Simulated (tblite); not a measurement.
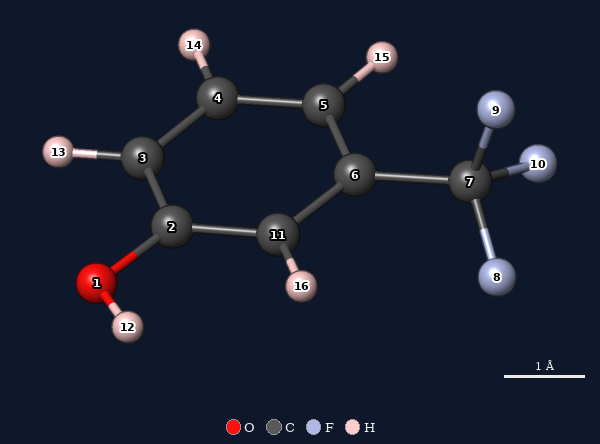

**Figure 1.** The starting structure (ball-and-stick view, seen at a tilt; atoms are numbered from 1 in the order of the input).

**Geometry relaxation of C7H5F3O**

The run: geometry relaxation of C7H5F3O. Method and program: GFN2-xTB geometry optimisation, gas phase (tblite 0.8.0).

Input file
```
{"job": {"xc": "GFN2-xTB", "basis": "xTB", "kind": "relax"}, "charge": 0, "multiplicity": 1}
O     -2.655100    -1.269900    -0.373000
C     -1.579300    -0.453000    -0.255800
C     -1.786600     0.875800     0.065100
C     -0.713600     1.752200     0.195600
C      0.586800     1.265000     0.042600
C      0.811200    -0.082800    -0.287300
C      2.223000    -0.599900    -0.448300
F      2.311000    -1.653700    -1.298700
F      2.754900    -1.041400     0.733600
F      3.086100     0.330600    -0.917900
C     -0.285700    -0.949100    -0.418600
H     -2.370900    -2.168600    -0.590100
H     -2.815500     1.247200     0.202600
H     -0.879000     2.789700     0.445500
H      1.423200     1.960800     0.154400
H     -0.118200    -1.994200    -0.641500
```

The first line tells a small driver script what to run in tblite; the rest is the geometry in Å.

Launched with:
```bash
OMP_NUM_THREADS=1 python <driver script> task.json out
```

What the program printed
```
step      E/eV     max force
  0    -974.26634    1.169
  1    -974.30726    0.498
  2    -974.31995    0.339
  3    -974.32928    0.180
  4    -974.33278    0.174
  5    -974.33607    0.126
  6    -974.33821    0.151
  7    -974.34008    0.128
  8    -974.34104    0.070
  9    -974.34154    0.059
 10    -974.34182    0.046
 11    -974.34198    0.026
 12    -974.34198    0.026
 13    -974.34203    0.019
 14    -974.34207    0.013
 15    -974.34208    0.012
 16    -974.34210    0.010
 17    -974.34211    0.010
 18    -974.34212    0.012
 19    -974.34213    0.011
 20    -974.34214    0.008
 21    -974.34215    0.008
 22    -974.34216    0.009
 23    -974.34217    0.010
 24    -974.34218    0.007
 25    -974.34219    0.006
 26    -974.34219    0.005
 27    -974.34220    0.007
 28    -974.34220    0.006
 29    -974.34221    0.005
 30    -974.34221    0.005
 31    -974.34222    0.005
 32    -974.34222    0.005
 33    -974.34222    0.005
 34    -974.34223    0.004
```

Trajectory as extended XYZ (Å, eV, eV/Å), 7 of the 12 frames kept, from step=0 to step=34
```
16
Properties=species:S:1:pos:R:3:forces:R:3 step=0 energy=-974.26634
O    -2.6551   -1.2699   -0.3730    0.0730   0.0420  -0.0260
C    -1.5793   -0.4530   -0.2558    0.1350  -0.6110   0.0180
C    -1.7866    0.8758    0.0651   -0.4240   1.0810   0.1350
C    -0.7136    1.7522    0.1956    0.2490  -0.8480  -0.0240
C     0.5868    1.2650    0.0426    0.1430   0.0630  -0.1710
C     0.8112   -0.0828   -0.2873   -0.5460   0.3750   0.1970
C     2.2230   -0.5999   -0.4483    0.2360  -0.1770   0.0730
F     2.3110   -1.6537   -1.2987   -0.1210   0.4310   0.3630
F     2.7549   -1.0414    0.7336   -0.3100   0.2580  -0.5900
F     3.0861    0.3306   -0.9179   -0.4150  -0.3410   0.2380
C    -0.2857   -0.9491   -0.4186    0.6310   0.4920   0.0500
H    -2.3709   -2.1686   -0.5901   -0.0390   0.0770   0.0210
H    -2.8155    1.2472    0.2026    0.6480  -0.3450  -0.1230
H    -0.8790    2.7897    0.4455    0.0240  -0.1140  -0.0400
H     1.4232    1.9608    0.1544   -0.2610  -0.4210  -0.0760
H    -0.1182   -1.9942   -0.6415   -0.0220   0.0380  -0.0460
16
Properties=species:S:1:pos:R:3:forces:R:3 step=6 energy=-974.33821
O    -2.6440   -1.2638   -0.3743   -0.0830  -0.0600  -0.0010
C    -1.5666   -0.4621   -0.2461   -0.0330   0.0270  -0.0110
C    -1.7795    0.8796    0.0599    0.0240   0.0070   0.0420
C    -0.7015    1.7267    0.2009    0.0030   0.0410  -0.0230
C     0.5932    1.2661    0.0312    0.0810   0.0360   0.0450
C     0.8031   -0.0687   -0.2791    0.0260   0.0290  -0.0080
C     2.2034   -0.5921   -0.4432    0.0480  -0.0350   0.0270
F     2.2817   -1.6362   -1.2860   -0.0670   0.0260   0.0000
F     2.7291   -1.0277    0.7223   -0.0700   0.0320  -0.0040
F     3.0587    0.3310   -0.9076   -0.0500   0.0180   0.0020
C    -0.2714   -0.9346   -0.4132    0.0030  -0.0440   0.0020
H    -2.3744   -2.1653   -0.5890    0.0080  -0.0230  -0.0050
H    -2.7896    1.2297    0.1932   -0.0200  -0.0110  -0.0190
H    -0.8682    2.7632    0.4391   -0.0020   0.0760   0.0260
H     1.4280    1.9373    0.1464    0.0550  -0.0010  -0.0270
H    -0.1097   -1.9741   -0.6465    0.0770  -0.1210  -0.0470
16
Properties=species:S:1:pos:R:3:forces:R:3 step=12 energy=-974.34198
O    -2.6472   -1.2676   -0.3739    0.0200   0.0050   0.0040
C    -1.5667   -0.4654   -0.2460    0.0150  -0.0160  -0.0010
C    -1.7733    0.8783    0.0632   -0.0040  -0.0030  -0.0060
C    -0.6972    1.7313    0.2009   -0.0080  -0.0010   0.0120
C     0.5989    1.2696    0.0348   -0.0230   0.0010  -0.0010
C     0.7995   -0.0662   -0.2779   -0.0180  -0.0070   0.0000
C     2.1969   -0.5899   -0.4411    0.0000  -0.0010  -0.0060
F     2.2676   -1.6322   -1.2855    0.0030  -0.0100  -0.0040
F     2.7169   -1.0232    0.7254   -0.0020  -0.0090   0.0150
F     3.0496    0.3345   -0.9063    0.0070   0.0020  -0.0050
C    -0.2704   -0.9402   -0.4132   -0.0100   0.0040  -0.0030
H    -2.3748   -2.1685   -0.5896   -0.0060   0.0020   0.0010
H    -2.7867    1.2256    0.1886    0.0190   0.0010  -0.0010
H    -0.8659    2.7687    0.4415   -0.0040   0.0150   0.0030
H     1.4409    1.9348    0.1406   -0.0010  -0.0070  -0.0080
H    -0.0959   -1.9805   -0.6533    0.0100   0.0240  -0.0010
16
Properties=species:S:1:pos:R:3:forces:R:3 step=18 energy=-974.34212
O    -2.6463   -1.2677   -0.3728    0.0040   0.0010   0.0020
C    -1.5658   -0.4658   -0.2458    0.0000  -0.0030   0.0000
C    -1.7730    0.8781    0.0631   -0.0030  -0.0020   0.0020
C    -0.6981    1.7321    0.2024    0.0000  -0.0030  -0.0030
C     0.5974    1.2698    0.0349    0.0030   0.0030  -0.0010
C     0.7993   -0.0657   -0.2783   -0.0060  -0.0020  -0.0030
C     2.1967   -0.5902   -0.4412    0.0000   0.0000  -0.0010
F     2.2681   -1.6331   -1.2851   -0.0030  -0.0020   0.0000
F     2.7153   -1.0240    0.7261   -0.0030  -0.0010   0.0060
F     3.0502    0.3334   -0.9064    0.0060   0.0000   0.0010
C    -0.2699   -0.9398   -0.4138   -0.0050  -0.0020  -0.0020
H    -2.3756   -2.1688   -0.5895    0.0000   0.0020   0.0010
H    -2.7857    1.2260    0.1885   -0.0020  -0.0020   0.0000
H    -0.8672    2.7701    0.4421   -0.0010  -0.0030   0.0020
H     1.4403    1.9336    0.1388    0.0070   0.0100   0.0000
H    -0.0933   -1.9790   -0.6548    0.0020   0.0030  -0.0040
16
Properties=species:S:1:pos:R:3:forces:R:3 step=21 energy=-974.34215
O    -2.6461   -1.2678   -0.3719   -0.0010   0.0000   0.0010
C    -1.5657   -0.4659   -0.2456    0.0000  -0.0020   0.0020
C    -1.7731    0.8780    0.0638    0.0020  -0.0030  -0.0030
C    -0.6982    1.7322    0.2024    0.0010  -0.0020   0.0000
C     0.5977    1.2704    0.0347   -0.0020   0.0020  -0.0050
C     0.7990   -0.0652   -0.2791    0.0030   0.0040  -0.0010
C     2.1965   -0.5903   -0.4413    0.0000  -0.0010   0.0010
F     2.2677   -1.6337   -1.2846   -0.0020   0.0000   0.0000
F     2.7136   -1.0244    0.7269   -0.0030   0.0020   0.0010
F     3.0513    0.3324   -0.9060    0.0010  -0.0020   0.0030
C    -0.2698   -0.9398   -0.4145    0.0010   0.0050  -0.0020
H    -2.3758   -2.1688   -0.5892    0.0020   0.0000   0.0010
H    -2.7860    1.2258    0.1885    0.0060  -0.0050   0.0030
H    -0.8680    2.7700    0.4428    0.0030  -0.0040   0.0000
H     1.4408    1.9345    0.1377   -0.0040   0.0010   0.0000
H    -0.0915   -1.9785   -0.6565   -0.0060   0.0050  -0.0010
16
Properties=species:S:1:pos:R:3:forces:R:3 step=27 energy=-974.34220
O    -2.6457   -1.2683   -0.3703    0.0050   0.0010  -0.0010
C    -1.5653   -0.4661   -0.2456    0.0010   0.0000  -0.0020
C    -1.7725    0.8774    0.0642   -0.0050   0.0010   0.0010
C    -0.6981    1.7321    0.2023   -0.0020   0.0010  -0.0020
C     0.5979    1.2716    0.0330   -0.0030   0.0010   0.0000
C     0.7995   -0.0637   -0.2809   -0.0050  -0.0020  -0.0010
C     2.1962   -0.5906   -0.4410    0.0020  -0.0010  -0.0010
F     2.2667   -1.6345   -1.2836    0.0020  -0.0020  -0.0010
F     2.7102   -1.0248    0.7284    0.0000  -0.0020   0.0030
F     3.0535    0.3302   -0.9045    0.0040   0.0020   0.0000
C    -0.2692   -0.9385   -0.4161   -0.0050  -0.0030  -0.0030
H    -2.3756   -2.1692   -0.5884    0.0020   0.0000   0.0010
H    -2.7855    1.2242    0.1902   -0.0010   0.0010   0.0050
H    -0.8685    2.7694    0.4438    0.0020   0.0030   0.0000
H     1.4401    1.9365    0.1361    0.0050   0.0040   0.0000
H    -0.0913   -1.9767   -0.6596   -0.0010  -0.0030   0.0000
16
Properties=species:S:1:pos:R:3:forces:R:3 step=34 energy=-974.34223
O    -2.6451   -1.2688   -0.3700    0.0010   0.0000   0.0000
C    -1.5653   -0.4658   -0.2462   -0.0010   0.0020  -0.0010
C    -1.7731    0.8775    0.0649    0.0010   0.0010   0.0020
C    -0.6986    1.7325    0.2017    0.0030   0.0000  -0.0010
C     0.5974    1.2723    0.0314    0.0010  -0.0030  -0.0010
C     0.7994   -0.0631   -0.2827   -0.0010  -0.0020  -0.0020
C     2.1963   -0.5910   -0.4407    0.0000   0.0010   0.0000
F     2.2676   -1.6352   -1.2830    0.0000   0.0020   0.0000
F     2.7075   -1.0256    0.7299   -0.0010  -0.0010   0.0010
F     3.0556    0.3288   -0.9025   -0.0010   0.0020   0.0000
C    -0.2693   -0.9378   -0.4185   -0.0020  -0.0010   0.0030
H    -2.3738   -2.1695   -0.5873    0.0000  -0.0010   0.0000
H    -2.7859    1.2236    0.1942    0.0010   0.0000   0.0000
H    -0.8683    2.7699    0.4439   -0.0020  -0.0010  -0.0010
H     1.4397    1.9374    0.1347    0.0000  -0.0010  -0.0010
H    -0.0918   -1.9763   -0.6616    0.0000   0.0020  -0.0010
```

Summary

| quantity | value |
| --- | --- |
| outcome | converged |
| total energy | −974.3422 eV |
| hardware | 1 CPU thread, shared host |
| peak memory | 0.18 GiB |

The GFN2-xTB geometry optimisation behind this (16 atoms in its input) took 0.23 s of wall time on one thread of Arm Neoverse V1. The machine was shared with other jobs.
